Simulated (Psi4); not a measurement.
**GeH2I (SMILES [GeH2][I]) at UMP2/def2-TZVP (core potential)**

Aim: the vertical doublet–quartet gap of GeH2I at UMP2/def2-TZVP (core potential), from 2 runs. 

The results are computed with Psi4 1.11.

## 1. The system as given

The species is GeH2I (4 atoms), typed as a doublet with charge 0. As SMILES, `[GeH2][I]`. The coordinates come from a PBE0-D4/def2-TZVP relaxation.

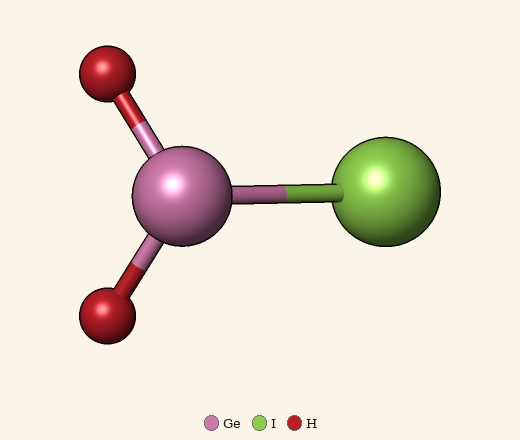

Viewed from a chosen angle; germanium pink, iodine green, hydrogen red.

## 2. The energy at UMP2/def2-TZVP (core potential)

The input, job.json:

```json
{
 "schema_name": "qcschema_input",
 "schema_version": 1,
 "molecule": {
  "schema_name": "qcschema_molecule",
  "schema_version": 2,
  "symbols": ["Ge", "I", "H", "H"],
  "geometry": [-0.05820356, -0.62606627, -0.82921182, 2.81474706, -0.31010406, 2.92926447, -2.77147233, -1.07128574, 0.16043775, 0.11999761, 1.8933166, -2.29885183],
  "molecular_charge": 0,
  "molecular_multiplicity": 2,
  "fix_symmetry": "c1",
  "fix_com": true,
  "fix_orientation": true
 },
 "driver": "energy",
 "model": {
  "method": "mp2",
  "basis": "def2-TZVP"
 },
 "keywords": {
  "reference": "uhf",
  "puream": true,
  "e_convergence": 1e-09,
  "d_convergence": 1e-08,
  "scf_type": "pk",
  "num_frozen_docc": 13,
  "mp2_type": "conv",
  "maxiter": 200
 }
}
```

Launch:

```sh
$ psi4 --qcschema job.json -n 1 --memory 1600MB
```

stdout, shortened:

```text
[...]
    !!!  WARNING: ECP capability is in beta. Please check occupations closely.  !!!
[...]
  Running in c1 symmetry.
[...]
  Nuclear repulsion =  198.800056490403620
[...]
  Multiplicity = 2
[...]
  Nalpha       = 30
  Nbeta        = 29
[...]
    Number of basis functions: 110
[...]
   @UHF iter   1: -2371.55746585973384   -5.35460e+00   2.59386e-02 ADIIS/DIIS
[...]
   @UHF iter  18: -2373.20095225480918   -4.09273e-12   3.75255e-09 DIIS
[...]
   @S^2 Observed:                7.566543310E-01
[...]
    Orbital Energies [Eh]
    ---------------------
    Alpha Occupied:
       1A   -405.271885     2A    -52.178799     3A    -46.267897
       4A    -46.265790     5A    -46.264774     6A     -7.731153
       7A     -7.223968     8A     -5.583655     9A     -5.577489
      10A     -5.576658    11A     -5.202490    12A     -5.197147
      13A     -5.194467    14A     -2.278751    15A     -2.275990
      16A     -2.275279    17A     -2.268567    18A     -2.268553
      19A     -1.672902    20A     -1.671857    21A     -1.668904
      22A     -1.668241    23A     -1.665903    24A     -0.903067
      25A     -0.722181    26A     -0.509364    27A     -0.455278
      28A     -0.401703    29A     -0.374407    30A     -0.333231
    Alpha Virtual:
[...]
  @UHF Final Energy: -2373.20095225480918
   => Energetics <=
    Nuclear Repulsion Energy =            198.8000564904036196
    One-Electron Energy =               -3810.6003565329583580
    Two-Electron Energy =                1238.5993477877452733
    Total Energy =                      -2373.2009522548096356
  UHF NO Occupations:
  HONO-2 :   28  A 1.9993430
  HONO-1 :   29  A 1.9978617
[...]
 Multipole Moments:
 ------------------------------------------------------------------------------------
     Multipole            Electronic (a.u.)      Nuclear  (a.u.)        Total (a.u.)
 ------------------------------------------------------------------------------------
 L = 1.  Multiply by 2.5417464519 to convert [e a0] to [Debye]
 Dipole X            :        -66.2458086           65.8546879           -0.3911207
 Dipole Y            :         26.9042515          -26.9646913           -0.0604398
 Dipole Z            :        -45.0911445           44.5584194           -0.5327251
 Magnitude           :                                                    0.6636448
[...]
	SCS-MP2 Total Energy (a.u.)        : -2373.85446598815861
	SOS-MP2 Total Energy (a.u.)        : -2373.77088157950811
	SCSN-MP2 Total Energy (a.u.)       : -2373.64227793248392
[...]
	SOS-PI-MP2 Total Energy (a.u.)     : -2373.86586980029097
[...]
	MP2 Total Energy (a.u.)            : -2373.92664658467629
[...]
```

The result, in JSON:

```text
{
 "driver": "energy",
 "model": {
  "method": "mp2",
  "basis": "def2-TZVP"
 },
 "success": true,
 "return_result": -2373.9266465846763,
 "properties": {
  "calcinfo_nbasis": 110,
  "calcinfo_nmo": 110,
  "calcinfo_nalpha": 30,
  "calcinfo_nbeta": 29,
  "calcinfo_natom": 4,
  "nuclear_repulsion_energy": 198.80005649040362,
  "return_energy": -2373.9266465846763,
  "scf_one_electron_energy": -3810.6003565329584,
  "scf_two_electron_energy": 1238.5993477877453,
  "scf_dipole_moment": [-0.39112073796165703, -0.060439763064636054, -0.5327250961428973],
  "scf_total_energy": -2373.200952254809,
  "scf_iterations": 18,
  "mp2_same_spin_correlation_energy": -0.25075322595138694,
  "mp2_opposite_spin_correlation_energy": -0.4749411039157025,
  "mp2_singles_energy": 0.0,
  "mp2_doubles_energy": -0.7256943298670894,
  "mp2_correlation_energy": -0.7256943298671104,
  "mp2_total_energy": -2373.9266465846763
 }
}
```

Run time: 18 s. Hardware: 1 thread of Intel Xeon Platinum 8259CL at 2.50GHz (Skylake/Cascade Lake), shared host; peak memory 0.83 GiB.

## 3. The quartet, same level

The input, geh2i.in:

```
memory 1.6 GB

molecule geom {
  0 4
  Ge    -0.030800    -0.331300    -0.438800
  I      1.489500    -0.164100     1.550100
  H     -1.466600    -0.566900     0.084900
  H      0.063500     1.001900    -1.216500
  symmetry c1
  no_reorient
  no_com
}

set basis def2-TZVP
set reference uhf
set puream true
set e_convergence 1e-09
set d_convergence 1e-08
set scf_type pk
set num_frozen_docc 13
set mp2_type conv
set maxiter 200

energy_value, wavefunction = energy("mp2", return_wfn=True)
print_variables()
```

Launch:

```sh
$ psi4 -i geh2i.in -o geh2i.out -n 1
```

geh2i.out, shortened:

```text
[...]
    !!!  WARNING: ECP capability is in beta. Please check occupations closely.  !!!
[...]
  Running in c1 symmetry.
[...]
  Nuclear repulsion =  198.800056271228357
[...]
  Multiplicity = 4
[...]
  Nalpha       = 31
  Nbeta        = 28
[...]
    Number of basis functions: 110
[...]
   @UHF iter   1: -2371.22327218448891   -5.02065e+00   2.64605e-02 DIIS/ADIIS
[...]
   @UHF iter  18: -2373.02208592341367   -2.31921e-11   8.92983e-09 DIIS
[...]
   @S^2 Observed:                3.769621414E+00
[...]
  @UHF Final Energy: -2373.02208592341367
   => Energetics <=
    Nuclear Repulsion Energy =            198.8000562712283568
    One-Electron Energy =               -3810.6789356638487334
    Two-Electron Energy =                1238.8567934692068775
    Total Energy =                      -2373.0220859234136697
  UHF NO Occupations:
  HONO-2 :   29  A 1.0000000
  HONO-1 :   30  A 1.0000000
[...]
 Multipole Moments:
 ------------------------------------------------------------------------------------
     Multipole            Electronic (a.u.)      Nuclear  (a.u.)        Total (a.u.)
 ------------------------------------------------------------------------------------
 L = 1.  Multiply by 2.5417464519 to convert [e a0] to [Debye]
 Dipole X            :        -65.3207317           65.8546878            0.5339561
 Dipole Y            :         26.9645443          -26.9646911           -0.0001467
 Dipole Z            :        -43.9308965           44.5584192            0.6275227
 Magnitude           :                                                    0.8239502
[...]
	SCS-MP2 Total Energy (a.u.)        : -2373.66099587182998
	SOS-MP2 Total Energy (a.u.)        : -2373.57748135635393
	SCSN-MP2 Total Energy (a.u.)       : -2373.46304256512713
[...]
	SOS-PI-MP2 Total Energy (a.u.)     : -2373.67004726184405
[...]
	MP2 Total Energy (a.u.)            : -2373.73545899729197
[...]
```

Run time: 19 s. Hardware: 1 thread of Intel Xeon Platinum 8259CL at 2.50GHz (Skylake/Cascade Lake), shared host; peak memory 0.81 GiB.

## 4. Results

At UMP2/def2-TZVP (core potential), 13 core orbitals frozen:

| quantity | value |
| --- | --- |
| doublet: total energy | -2373.92665 Eh |
| doublet: HOMO energy (Hartree–Fock orbitals) (highest over α and β) | -9.07 eV |
| doublet: LUMO energy (Hartree–Fock orbitals) (lowest over α and β) | 0.31 eV |
| doublet: correlation energy (13 core orbitals frozen) | -725.7 mEh |
| doublet: ⟨S²⟩ | 0.757 |
| quartet: total energy | -2373.73546 Eh |
| quartet: HOMO energy (Hartree–Fock orbitals) (highest over α and β) | -4.70 eV |
| quartet: LUMO energy (Hartree–Fock orbitals) (lowest over α and β) | -2.20 eV |
| quartet: correlation energy (13 core orbitals frozen) | -713.4 mEh |
| quartet: ⟨S²⟩ | 3.770 |
| vertical energy of the quartet above the doublet | 5.202 eV |

**Reading.** At this shape the quartet lies 5.20 eV (502 kJ/mol) above the doublet.
